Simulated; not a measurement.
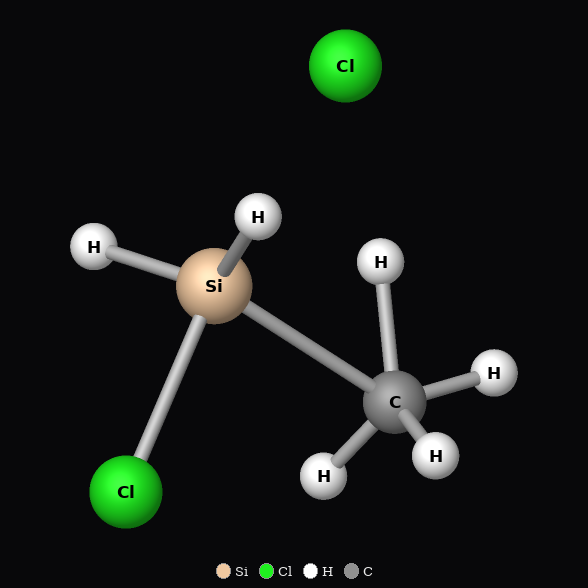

Sticks follow a distance rule. Harmonic vibrations computed with RKS PBE0-D4/def2-TZVP at a stationary point of the same level.

> Minimum or transition state?

A first-order saddle point: one imaginary frequency, 467i cm⁻¹.

> List the wavenumbers.

24 modes: 467i, 158, 194, 256, 292, 360, 368, 456, 536, 704, 776, 883, 914, 1119, 1225, 1253, 1402, 1426, 1636, 2301, 2354, 3036, 3143, 3211 cm⁻¹.

Timing: a run of the PBE0-D4/def2-TZVP vibrational analysis behind this (10 atoms in its input) took 2 min on 4 threads of Arm Neoverse V1. The host was shared, so the time is rough. The program was a development build.
